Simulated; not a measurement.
# Mg2C (model cell, started as cuprite), mode at q = (-0.5, -0.5, -0.5) of 32.4i cm⁻¹, pattern of space group no. 141: energy from the parent against largest atomic shift, fitted and tested on a withheld row

System: Mg2C (model cell, started as cuprite), mode at q = (-0.5, -0.5, -0.5) of 32.4i cm⁻¹, pattern of space group no. 141, 4 C and 8 Mg in the cell. Cell as run: a = 6.843, b = 6.843, c = 6.843 Å, angles 90.0, 60.0, 60.0°, 12 atoms. From the study “Mg2C (model cell, started as cuprite): a soft mode frozen in”.

Method: DFT PBE, scalar-relativistic, plane waves, PAW. Settings shared by all rows: cutoff 420 eV, 6×6×6 k-mesh, Methfessel-Paxton occupations, smearing width 0.15 eV. How so shallow a well moves with the k mesh was not tested. Each path keeps the symmetry of its pattern, so a lower phase may lie along a pattern not tried. The volume moved by more than a tenth on the k mesh of the start, so the energy gain is rough. The starting cell was built on a prototype and not taken from a measurement, so the phase need not exist.

Computed values, one withheld:

| largest atomic shift (Å) | energy from the parent (meV/atom) |
| --- | --- |
| 0 | 0.00 |
| 0.04 | -0.05 |
| 0.08 | -0.19 |
| 0.14 | -0.45 |
| 0.22 | ? |
| 0.32 | 2.30 |
| 0.45 | 14.76 |

**Question.** Choose a law, fit it, and give the withheld energy from the parent (largest atomic shift = 0.22 Å).

**Law.** Measured from the parent, where it is zero, the energy is expanded in even powers of the amplitude, as for a mode whose two signs are alike. In symbols, E = c2 u² + c4 u⁴ + c6 u⁶, with energy from the parent in meV/atom.

**Fit.** Least squares on 5 rows gives c2 = -34.0538, c4 = 576.217 and c6 = -237.554.

| largest atomic shift (Å) | computed | fit | computed − fit |
| --- | --- | --- | --- |
| 0.04 | -0.05 | -0.053 | 0.003 |
| 0.08 | -0.19 | -0.194 | 0.004 |
| 0.14 | -0.45 | -0.448 | -0.002 |
| 0.32 | 2.30 | 2.300 | 0.000 |
| 0.45 | 14.76 | 14.760 | 0.000 |

The quadratic term is negative, so the parent is unstable along this mode; the fit's minimum lies at u = 0.174 Å, 0.509 meV/atom down.

**Prediction.** At largest atomic shift = 0.22 Å the law predicts -0.325 meV/atom. The computed value is -0.31 meV/atom, 0.015 above the prediction. The row lies between fitted rows, so this is an interpolation. The miss is 6 times the rms residual of the fit, 0.003.

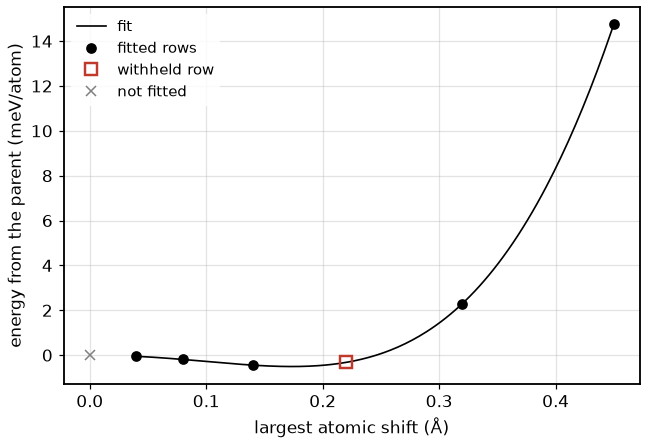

The rows, the fitted law and the withheld row.

Measured cost of this study's runs, whether or not they are used above (PBE, Mg2C, cutoff 420 eV), all on 8 threads of Arm Neoverse V1, shared host:

| run | atoms | k-mesh | q-mesh | runs | wall time |
| --- | --- | --- | --- | --- | --- |
| SCF | 6 | 4×4×4 | – | 1 | 0.94 s |
| cell relaxation | 6 | 4×4×4 | – | 1 | 2 s |
| cell relaxation | 6 | 6×6×6 | – | 5 | 2.1 to 42 s each |
| DFPT phonons | 6 | 6×6×6 | 2×2×2 | 1 | 45 s |
| SCF | 6 | 6×6×6 | – | 19 | 0.61 to 2.2 s each |
| DFPT phonons | 6 | 6×6×6 | – | 3 | 19 to 31 s each |
| SCF | 12 | 6×6×6 | – | 15 | 1.5 to 4.6 s each |
| cell relaxation | 12 | 6×6×6 | – | 1 | 87 s |

[Hosts, paths, dates, database ids (printed as entryN), source tags and the programs' standing remarks are cut or masked in the printed files.]
